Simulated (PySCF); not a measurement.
# One shape, several levels: GaH5O (SMILES [OH2+][GaH3-])

We compute a comparison of 3 runs (HF-D4/TZP, SCS-MP2/BFD-VDZ, SCS-MP2/pcseg-1) of GaH5O. 

The calculation is run with PySCF 2.14.0.

5 further runs of the same task are left out: 5 that didn't finish.

### 1 The system as given

GaH5O: 7 atoms, total charge 0, spin state singlet. SMILES: `[OH2+][GaH3-]`. Geometry: relaxed at PBE0-D4/def2-TZVP.

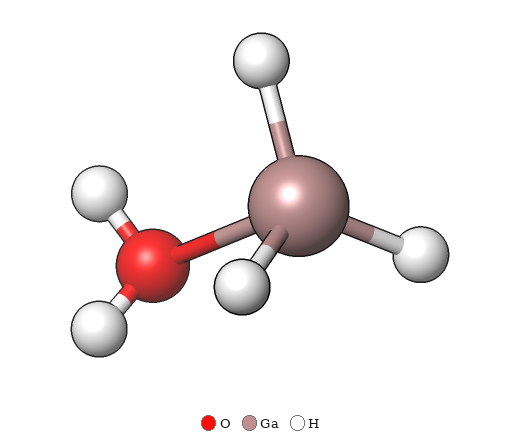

Viewed from a chosen angle; oxygen red, gallium pink, hydrogen white.

### 2 Localised orbitals at HF-D4/TZP (ddCOSMO chlorobenzene) (run 1)

File input.xyz:

```xyz
7
GaH5O
O     -0.245000    -1.218100    -0.170400
Ga     0.157500     0.941300    -0.135800
H     -0.952900    -1.404300     0.454600
H      0.531600    -1.693700     0.141100
H      0.082000     1.250600    -1.673300
H     -1.084700     1.265700     0.785600
H      1.572600     0.790500     0.552500
```

File input.py:

```python
# [OH2+][GaH3-]
import numpy
from pyscf import gto, scf, lo, solvent

mol = gto.M(
    atom='input.xyz',
    basis='tzp',
    max_memory=1860,
    verbose=4,
)

mf = scf.RHF(mol)
mf = mf.ddCOSMO()
mf.with_solvent.eps = 5.6968  # chlorobenzene
mf.disp = 'd4'
mf.kernel()

etot = mf.e_tot
print('E(%s) = %.9f' % ('HF', etot))
occ = mf.mo_coeff[:, 10:mol.nelec[0]]
loc = lo.Boys(mol, occ).kernel()
r1 = numpy.einsum('xij,ip,jp->px', mol.intor('int1e_r'), loc, loc)
spread = numpy.einsum('ij,ip,jp->p', mol.intor('int1e_r2'), loc, loc) - (r1 ** 2).sum(1)
centres = r1 * 0.529177
print('orbital  centre (A)  spread (bohr^2)')
for i, (c, s) in enumerate(zip(centres, spread), 1):
    print('%3d %9.4f %9.4f %9.4f %9.4f' % (i, *c, s))
```

On the command line:

```sh
OMP_NUM_THREADS=1 python input.py
```

The program printed:

```text
PySCF version 2.14.0

[... 55 lines left out ...]
Solvent Energy = -0.000198474545892447
[... 5 lines left out ...]
Solvent Energy = -0.0133084806811728
[... 3 lines left out ...]
Solvent Energy = -0.0108756218075784
[... 3 lines left out ...]
Solvent Energy = -0.0113373975684908
[... 3 lines left out ...]
Solvent Energy = -0.0113522171976475
[... 3 lines left out ...]
Solvent Energy = -0.0113497866657734
[... 3 lines left out ...]
Solvent Energy = -0.0113645888250293
[... 3 lines left out ...]
Solvent Energy = -0.0113659905988423
[... 3 lines left out ...]
Solvent Energy = -0.0113652558969021
[... 3 lines left out ...]
Solvent Energy = -0.0113649075805785
[... 3 lines left out ...]
Solvent Energy = -0.0113648175923204
[... 1 line left out ...]
converged SCF energy = -2001.0189552311
[... 39 lines left out ...]
 12    1.3353    0.8254    0.4349    3.8889
```

Wall time 32 s (1 thread of Arm Neoverse V1, shared host); peak memory 1.1 GiB.

### 3 A single-point energy at SCS-MP2/BFD-VDZ (core potential) (run 2)

File job.py:

```python
from pyscf import gto, scf, mp

mol = gto.M(
    atom='''
O       -0.245000      -1.218100      -0.170400
Ga       0.157500       0.941300      -0.135800
H       -0.952900      -1.404300       0.454600
H        0.531600      -1.693700       0.141100
H        0.082000       1.250600      -1.673300
H       -1.084700       1.265700       0.785600
H        1.572600       0.790500       0.552500
''',
    basis='bfd-vdz',
    ecp='bfd',
    verbose=3,
    spin=0,
    max_memory=1860,
    charge=0,
)

mf = scf.RHF(mol)
mf.diis = False
mf.conv_tol = 1e-10
mf.max_cycle = 58
mf.kernel()

pt = mp.MP2(mf).run()
etot = mf.e_tot + 1.2 * pt.e_corr_os + pt.e_corr_ss / 3
print('E = %.10f Eh' % etot)
dip = mf.dip_moment()
pop, q = mf.mulliken_pop()
```

On the command line:

```sh
OMP_NUM_THREADS=1 python job.py
```

The program printed:

```text
converged SCF energy = -20.6770521811122
E(RMP2) = -20.9620696311783  E_corr = -0.285017450066085
E(SCS-RMP2) = -20.9694080739133  E_corr = -0.2923558928011
E = -20.9694080739 Eh
Dipole moment(X, Y, Z, Debye): -0.29050, -3.40279,  1.57426
 ** Mulliken pop  **
pop of  0 O 2s            1.80193
pop of  0 O 3s           -0.10599
pop of  0 O 2px           1.48208
pop of  0 O 2py           1.72612
pop of  0 O 2pz           1.72043
pop of  0 O 3px          -0.12323
pop of  0 O 3py           0.00233
pop of  0 O 3pz          -0.01511
pop of  0 O 3dxy          0.00287
pop of  0 O 3dyz          0.00170
pop of  0 O 3dz^2         0.00142
pop of  0 O 3dxz          0.00587
pop of  0 O 3dx2-y2       0.00060
pop of  1 Ga 4s           1.39704
pop of  1 Ga 5s          -0.13791
pop of  1 Ga 4px          1.34117
pop of  1 Ga 4py          0.17082
pop of  1 Ga 4pz          1.41016
pop of  1 Ga 5px         -0.59911
pop of  1 Ga 5py         -0.05868
pop of  1 Ga 5pz         -0.62937
pop of  1 Ga 4dxy         0.00564
pop of  1 Ga 4dyz         0.01049
pop of  1 Ga 4dz^2        0.05804
pop of  1 Ga 4dxz         0.06744
pop of  1 Ga 4dx2-y2      0.04846
pop of  2 H 1s            0.81686
pop of  2 H 2s           -0.19984
pop of  2 H 2px           0.02893
pop of  2 H 2py           0.02285
pop of  2 H 2pz           0.03164
pop of  3 H 1s            0.81751
pop of  3 H 2s           -0.19998
pop of  3 H 2px           0.03150
pop of  3 H 2py           0.02597
pop of  3 H 2pz           0.02591
pop of  4 H 1s            0.98515
pop of  4 H 2s            0.00372
pop of  4 H 2px           0.00111
pop of  4 H 2py          -0.00018
pop of  4 H 2pz          -0.00056
pop of  5 H 1s            0.98701
pop of  5 H 2s            0.02500
pop of  5 H 2px          -0.00042
pop of  5 H 2py          -0.00042
pop of  5 H 2pz           0.00044
pop of  6 H 1s            0.98699
pop of  6 H 2s            0.02601
pop of  6 H 2px          -0.00078
pop of  6 H 2py          -0.00035
pop of  6 H 2pz           0.00072
 ** Mulliken atomic charges  **
charge of    0O =     -0.50102
charge of    1Ga =     -0.08419
charge of    2H =      0.29956
charge of    3H =      0.29909
charge of    4H =      0.01077
charge of    5H =     -0.01162
charge of    6H =     -0.01259
```

Wall time 7.2 s (1 thread of Arm Neoverse V1, shared host); peak memory 0.12 GiB.

### 4 The energy at SCS-MP2/pcseg-1 (run 3)

File run.py:

```python
from pyscf import gto, mp

mol = gto.M(
    atom='''
O       -0.245000      -1.218100      -0.170400
Ga       0.157500       0.941300      -0.135800
H       -0.952900      -1.404300       0.454600
H        0.531600      -1.693700       0.141100
H        0.082000       1.250600      -1.673300
H       -1.084700       1.265700       0.785600
H        1.572600       0.790500       0.552500
''',
    max_memory=1860,
    charge=0,
    basis='pcseg-1',
    spin=0,
    verbose=3,
)

calc0 = mol.RHF()
calc0.conv_tol = 1e-08
calc0.kernel()

pt = mp.MP2(calc0).run()
e_final = calc0.e_tot + 1.2 * pt.e_corr_os + pt.e_corr_ss / 3
print('E = %.10f Eh' % e_final)
calc0.analyze()
```

On the command line:

```sh
OMP_NUM_THREADS=1 python run.py
```

The program printed:

```text
converged SCF energy = -2000.7264693707
E(RMP2) = -2001.03503388178  E_corr = -0.308564511082138
E(SCS-RMP2) = -2001.0367193772  E_corr = -0.310250006496034
E = -2001.0367193772 Eh
**** MO energy ****
MO #1   energy= -378.706446055936  occ= 2
MO #2   energy= -48.093578457296   occ= 2
MO #3   energy= -42.4577697184052  occ= 2
MO #4   energy= -42.4553765804052  occ= 2
MO #5   energy= -42.4552238194199  occ= 2
MO #6   energy= -20.6302911595678  occ= 2
MO #7   energy= -6.36731529901218  occ= 2
MO #8   energy= -4.48405226076071  occ= 2
MO #9   energy= -4.47913978252519  occ= 2
MO #10  energy= -4.47891228125857  occ= 2
MO #11  energy= -1.43765990236346  occ= 2
MO #12  energy= -1.19728937167399  occ= 2
MO #13  energy= -1.19018315520557  occ= 2
MO #14  energy= -1.18999612055982  occ= 2
MO #15  energy= -1.18702091720626  occ= 2
MO #16  energy= -1.18648735198825  occ= 2
MO #17  energy= -0.799446037211035 occ= 2
MO #18  energy= -0.690649789674438 occ= 2
MO #19  energy= -0.620868715710283 occ= 2
MO #20  energy= -0.533413139100344 occ= 2
MO #21  energy= -0.405627745966    occ= 2
MO #22  energy= -0.401748809888329 occ= 2
MO #23  energy= 0.0895641731497578 occ= 0
MO #24  energy= 0.154932103991632  occ= 0
MO #25  energy= 0.17869937831825   occ= 0
MO #26  energy= 0.180040524222991  occ= 0
MO #27  energy= 0.189284973829198  occ= 0
MO #28  energy= 0.232676663661093  occ= 0
MO #29  energy= 0.346960506887678  occ= 0
MO #30  energy= 0.399335668866701  occ= 0
MO #31  energy= 0.40756076861858   occ= 0
MO #32  energy= 0.420968136828222  occ= 0
MO #33  energy= 0.42364858035428   occ= 0
MO #34  energy= 0.463358620444966  occ= 0
MO #35  energy= 0.515395950890513  occ= 0
MO #36  energy= 0.521417838852515  occ= 0
MO #37  energy= 0.570408929821495  occ= 0
MO #38  energy= 0.776125475880694  occ= 0
MO #39  energy= 0.798649840815821  occ= 0
MO #40  energy= 0.834022871038185  occ= 0
MO #41  energy= 0.980189489761025  occ= 0
MO #42  energy= 0.985118742130312  occ= 0
MO #43  energy= 1.12030110671278   occ= 0
MO #44  energy= 1.14506970669392   occ= 0
MO #45  energy= 1.21565369707144   occ= 0
MO #46  energy= 1.71396992041795   occ= 0
MO #47  energy= 1.79912115425413   occ= 0
MO #48  energy= 1.90240588717115   occ= 0
MO #49  energy= 2.08968074658288   occ= 0
MO #50  energy= 2.10969943594862   occ= 0
MO #51  energy= 2.27121467876807   occ= 0
MO #52  energy= 2.30862695462006   occ= 0
MO #53  energy= 2.3374866137175    occ= 0
MO #54  energy= 2.34498390383932   occ= 0
MO #55  energy= 2.39543632258067   occ= 0
MO #56  energy= 2.39899640156649   occ= 0
MO #57  energy= 2.45905986903258   occ= 0
MO #58  energy= 2.60890441405991   occ= 0
MO #59  energy= 2.62364443339769   occ= 0
MO #60  energy= 2.65398509716895   occ= 0
MO #61  energy= 2.70324094078774   occ= 0
MO #62  energy= 2.96172583748947   occ= 0
MO #63  energy= 3.03455936067912   occ= 0
MO #64  energy= 3.31975118551482   occ= 0
MO #65  energy= 3.71784078458843   occ= 0
MO #66  energy= 3.91374101219117   occ= 0
 ** Mulliken atomic charges  **
charge of    0O =     -0.56596
charge of    1Ga =      0.30968
charge of    2H =      0.35972
charge of    3H =      0.35931
charge of    4H =     -0.14196
charge of    5H =     -0.15989
charge of    6H =     -0.16091
Dipole moment(X, Y, Z, Debye): -0.33530, -3.58979,  1.50571
```

It took 1.6 s on 1 thread of Arm Neoverse V1, shared host; peak memory 0.16 GiB.

### 5 Overview of the runs

| run | level | task | dielectric constant | energy (Eh) | dipole moment (D) of the reference | HOMO energy (eV) | LUMO energy (eV) | wall time |
| --- | --- | --- | --- | --- | --- | --- | --- | --- |
| 1 | HF-D4/TZP (ddCOSMO chlorobenzene) | localise | 5.6968 | -2001.018955 | 4.29 | -11.09 | 2.47 | 32 s |
| 2 | SCS-MP2/BFD-VDZ (core potential) | energy | – | -20.969408 | 3.76 | -10.74 | 1.41 | 7.2 s |
| 3 | SCS-MP2/pcseg-1 | energy | – | -2001.036719 | 3.91 | -10.93 | 2.44 | 1.6 s |

### 6 What came out

| quantity | value |
| --- | --- |
| run 3: total energy | -2001.03672 Eh |
| run 3: dipole moment (Hartree–Fock density) | 3.91 D |
| run 3: HOMO energy (Hartree–Fock orbitals) | -10.93 eV |
| run 3: LUMO energy (Hartree–Fock orbitals) | 2.44 eV |
| run 3: HOMO–LUMO gap (Hartree–Fock orbitals) | 13.37 eV |
| run 3: correlation energy | -310.3 mEh |

Some runs of one species differ in core potentials or relativity; totals across that change don't compare. All runs together took 41 s, the longest 32 s.
